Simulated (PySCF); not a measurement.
# CoCl₂: relaxation and vibrations of the doublet

Aim: relax CoCl₂ as a doublet from a linear start, check by its vibrations whether the end is a minimum, and collect its spectrum and constants.

Program: PySCF 2.14.0. Level of theory: B3LYP, basis Co def2-TZVP, Cl def2-TZVP, no relativity, density fitting. These are calculated values, not measurements.

### 1 The system as given

3 atoms, charge 0, spin multiplicity 2.

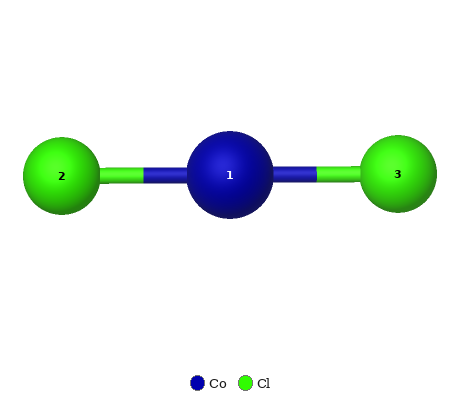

Start geometry, drawn with cobalt blue, chlorine green; atoms are numbered from 1 in the order of the file.

Z-matrix (Å, degrees; charge 0 multiplicity 2):
```
Co
Cl 1 2.1000
Cl 1 2.1000 2 180.00
```

### 2 Finding the electronic state

The steps below are one call of a driver around PySCF. For each, scf.py gives the equivalent set-up of the SCF; relaxations use the driver's own optimiser. After this first run the driver tries any further starts and a stability analysis.

File scf.py:

```python
from pyscf import gto, scf, dft
mol = gto.M(atom='''
Co     0.000000     0.000000     0.000000
Cl     0.000000     0.000000     2.100000
Cl     0.000000     0.000000    -2.100000''',
    basis={'Co': 'def2-TZVP', 'Cl': 'def2-TZVP'},
    charge=0, spin=1)
mf = dft.UKS(mol, xc='B3LYP')
mf.grids.atom_grid = (50, 194)
aux = {'Co': 'def2-universal-JKFIT', 'Cl': 'def2-universal-JKFIT'}
mf = mf.density_fit(auxbasis=aux)
mf.conv_tol = 1e-08
mf.diis_space = 10
mf.max_cycle = 60
mf.init_guess = 'minao'
mf.verbose = 4
mf.kernel()
```

Launch:

```
OMP_NUM_THREADS=4 python axn.py task.json out
```

The program printed:

```text
[... the frontier levels of the middle cycles are left out ...]
init E= -2302.43146029929
[... the frontier-level lines of each cycle are left out ...]
cycle= 1 E= -2285.42834145302  delta_E=   17  |g|= 5.71  |ddm|= 13.2
cycle= 2 E= -2222.98460209111  delta_E= 62.4  |g|= 14.4  |ddm|= 16.8
cycle= 3 E= -2275.00886944611  delta_E=  -52  |g|= 10.3  |ddm|= 7.24
cycle= 4 E= -2284.4712041002  delta_E= -9.46  |g|= 8.67  |ddm|=  1.9
cycle= 5 E= -2292.31613160659  delta_E= -7.84  |g|= 6.62  |ddm|= 2.08
cycle= 6 E= -2296.87800804119  delta_E= -4.56  |g|= 4.86  |ddm|=  1.4
cycle= 7 E= -2302.98442929244  delta_E= -6.11  |g|= 0.791  |ddm|= 2.31
cycle= 8 E= -2302.27576084505  delta_E= 0.709  |g|= 1.63  |ddm|= 1.58
cycle= 9 E= -2302.9874211293  delta_E= -0.712  |g|= 1.05  |ddm|= 0.918
cycle= 10 E= -2303.06335326117  delta_E= -0.0759  |g|= 0.896  |ddm|= 0.085
cycle= 11 E= -2303.31431631009  delta_E= -0.251  |g|= 0.158  |ddm|= 0.37
cycle= 12 E= -2303.3305137738  delta_E= -0.0162  |g|= 0.0984  |ddm|= 0.19
cycle= 13 E= -2303.33243218813  delta_E= -0.00192  |g|= 0.0909  |ddm|= 0.0619
cycle= 14 E= -2303.33550433327  delta_E= -0.00307  |g|= 0.0465  |ddm|= 0.0531
[... 4 cycles left out ...]
cycle= 19 E= -2303.34307098403  delta_E= -0.00075  |g|= 0.0218  |ddm|= 0.155
cycle= 20 E= -2303.34311901815  delta_E= -4.8e-05  |g|= 0.00865  |ddm|= 0.0407
cycle= 21 E= -2303.34322778092  delta_E= -0.000109  |g|= 0.00344  |ddm|= 0.0278
cycle= 22 E= -2303.34326182133  delta_E= -3.4e-05  |g|= 0.00444  |ddm|= 0.0313
cycle= 23 E= -2303.34326721793  delta_E= -5.4e-06  |g|= 0.00366  |ddm|= 0.00765
cycle= 24 E= -2303.34327168893  delta_E= -4.47e-06  |g|= 0.000563  |ddm|= 0.00471
cycle= 25 E= -2303.34327185215  delta_E= -1.63e-07  |g|= 0.00015  |ddm|= 0.00165
cycle= 26 E= -2303.34327187743  delta_E= -2.53e-08  |g|= 5.31e-05  |ddm|= 0.000253
cycle= 27 E= -2303.3432718965  delta_E= -1.91e-08  |g|= 4.99e-05  |ddm|= 0.000246
cycle= 28 E= -2303.34327194646  delta_E= -5e-08  |g|= 4.86e-05  |ddm|= 0.000628
cycle= 29 E= -2303.34327226655  delta_E= -3.2e-07  |g|= 3.45e-05  |ddm|= 0.00503
cycle= 30 E= -2303.34327239856  delta_E= -1.32e-07  |g|= 2.79e-05  |ddm|= 0.00332
cycle= 31 E= -2303.34327244182  delta_E= -4.33e-08  |g|= 2.42e-05  |ddm|= 0.00158
cycle= 32 E= -2303.34327245152  delta_E= -9.7e-09  |g|= 2.4e-05  |ddm|= 0.000312
Extra cycle  E= -2303.34327245547  delta_E= -3.95e-09  |g|= 2.47e-05  |ddm|= 8.56e-05
converged SCF energy = -2303.34327245547  <S^2> = 1.7555355  2S+1 = 2.8323386
```

This step, with its further starts and checks, needed 19 s of wall time on 4 threads of Arm Neoverse V2, shared host.

Energies from each starting density:

| start | energy (Eh) |
| --- | --- |
| the minimal-basis guess | -2303.343272 |
| a thermally smeared density | -2303.324743 |
| a smeared PBE density | -2303.310992 |

The test of internal stability and the other starts found no lower solution of this spin.

### 3 Linear start, doublet: relaxation

The program finds D∞h symmetry in the start, which this walk keeps. Threshold on the gradient: 0.0003 Eh/bohr, with a further test on the energy change.

Changes to scf.py since step 2:

```diff
@@ -15 +14,0 @@
-mf.init_guess = 'minao'
```

Energy and gradient, step by step:

| step | energy (Eh) | change (kJ/mol) | largest symmetric gradient (Eh/bohr) |
| --- | --- | --- | --- |
| 0 | -2303.343272 | 0.00 | 0.00191 |
| 1 | -2303.343293 | -0.05 | 0.00074 |
| 2 | -2303.343296 | -0.06 | 0.00001 |

The walk took 4.5 s.

It settles in D∞h symmetry, 0.1 kJ/mol below the start, after 2 steps: Co–Cl 2.093 Å (×2); Cl–Co–Cl 180.0°.

### 4 Frequencies

On the finer grid the gradient is checked again; gradients at displacements of ±0.02 bohr then give force constants and infrared intensities.

Changes to scf.py since step 3:

```diff
@@ -3,3 +3,3 @@
-Co     0.000000     0.000000     0.000000
-Cl     0.000000     0.000000     2.100000
-Cl     0.000000     0.000000    -2.100000''',
+Co     0.000000    -0.000000     0.000000
+Cl     0.000000     0.000000     2.093554
+Cl     0.000000    -0.000000    -2.093554''',
@@ -9 +9 @@
-mf.grids.atom_grid = (50, 194)
+mf.grids.atom_grid = (75, 302)
@@ -12 +12 @@
-mf.conv_tol = 1e-08
+mf.conv_tol = 1e-10
```

This SCF starts from the last density.

Log of the central SCF (cycles and frontier levels):

```text
init E= -2303.34321574746
[... the frontier-level lines of each cycle are left out ...]
cycle= 1 E= -2303.34321574734  delta_E= 1.16e-10  |g|= 2.11e-05  |ddm|= 1.26e-05
cycle= 2 E= -2303.3432157456  delta_E= 1.74e-09  |g|= 8.54e-05  |ddm|= 4.3e-05
cycle= 3 E= -2303.34321574747  delta_E= -1.87e-09  |g|= 3.15e-06  |ddm|= 3.33e-05
cycle= 4 E= -2303.34321574748  delta_E= -8.19e-12  |g|= 8.43e-07  |ddm|= 3.09e-06
Extra cycle  E= -2303.34321574748  delta_E= -2.73e-12  |g|= 8.25e-07  |ddm|= 3.21e-06
converged SCF energy = -2303.34321574748  <S^2> = 1.7555545  2S+1 = 2.8323521
```

The whole step took 29 s.

Geometry: D∞h; Co–Cl 2.094 Å (×2); Cl–Co–Cl 180.0°.

Modes, for the most abundant isotopes:

```tsv
ω (cm⁻¹)	IR (km/mol)	type
61	10.1	bend
84	7.7	bend
345	0.0	stretch
495	111	stretch
```

No imaginary mode, so this is a minimum.

The SCF density has lower symmetry than the nuclear frame, so the modes carry no labels; pairs that should be degenerate can split.

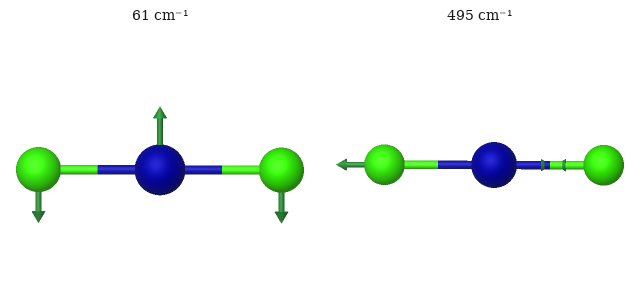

How the atoms move in 2 of the modes.

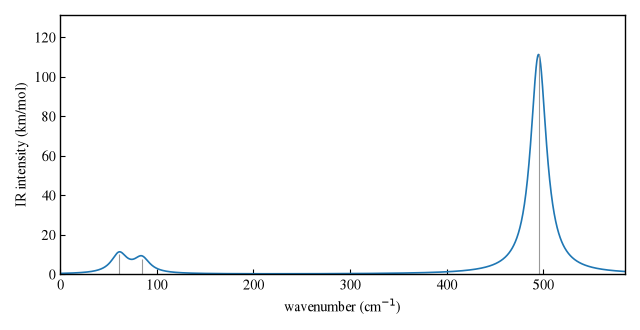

The harmonic infrared spectrum (widths in cm⁻¹). Lines are broadened to a width of 20 cm⁻¹ (Lorentzian).

Properties at this point:

| Quantity | Value |
| --- | --- |
| Dipole moment | 0.00 D |
| Highest occupied level | -8.52 eV |
| Lowest empty level | -5.65 eV |
| Rotational constants | 0.05499 cm⁻¹ |
| Zero-point energy | 5.9 kJ/mol |
| Principal polarisabilities | 31.4, 32.0, 100.4 bohr³ |
| Atomisation energy without zero-point energy | 647 kJ/mol |
| Principal traceless quadrupole moments about the centre of mass | -7.48, 2.85, 4.63 D Å |
| Entropy at 298.15 K and 1 bar (electronic part: spin only) | 288.4 J/(mol K) |
| Heat capacity Cp at 298.15 K | 57.5 J/(mol K) |
| Enthalpy at 298.15 K above 0 K | 14.38 kJ/mol |
| Rotational symmetry number | 2 |
| Spin squared ⟨S²⟩ | 1.756 |

Populations by atom (charges in e):

| atom | Mulliken | Löwdin | polar tensor | spin (Mulliken) | Mayer order to Co1 |
| --- | --- | --- | --- | --- | --- |
| Co1 | 0.63 | -0.14 | 1.00 | 1.21 | – |
| Cl2,3 | -0.31 | 0.07 | -0.50 | -0.11 | 1.15 |

Outer orbital energies (eV). α occupied: -11.28, -10.39, -9.99, -9.91, -9.42, -9.09, -8.95, -8.62; empty: -5.65, -0.99, 0.97, 1.12. β occupied: -11.55, -10.02, -9.85, -9.61, -9.60, -9.24, -8.66, -8.52; empty: -4.47, -4.14, -0.76, 1.17.

Mulliken populations on Co1: s 6.62, p 12.32, d 7.44, f 0.00.

### 5 What came out

| quantity | value |
| --- | --- |
| minimum | broken-symmetry (Ms = 1/2), D∞h |
| geometry | Co–Cl 2.094 Å (×2); Cl–Co–Cl 180.0° |
| wavenumbers (cm⁻¹) | 61, 84, 345, 495 |
| dipole moment | 0.00 D |
| highest occupied, lowest empty level (either spin) | -8.52, -5.65 eV |
| polar-tensor charge of Co1 | +1.00 e |
| zero-point energy | 5.9 kJ/mol |
| entropy at 298.15 K | 288.4 J/(mol K) |
| atomisation energy (no zero-point energy) | 647 kJ/mol |
| ⟨S²⟩ | 1.756 |

**Reading.** The linear start keeps its D∞h symmetry and ends in a minimum. The determinant is spin-contaminated (⟨S²⟩ = 1.76 against 0.75), so it is no pure spin state. In the infrared the band at 495 cm⁻¹ (stretch) leads. Co1 has a polar-tensor charge of +1.0 e (a dipole derivative, not a static charge), yet symmetry cancels the bond dipoles. Other starts or spin states, not run here, may lie lower. The determinant is spin-contaminated (⟨S²⟩ = 1.76, pure value 0.75). The SCF density has lower symmetry than the nuclear frame. One determinant may miss the lowest occupation of an open d or f shell.

The search up to here took 53 s.
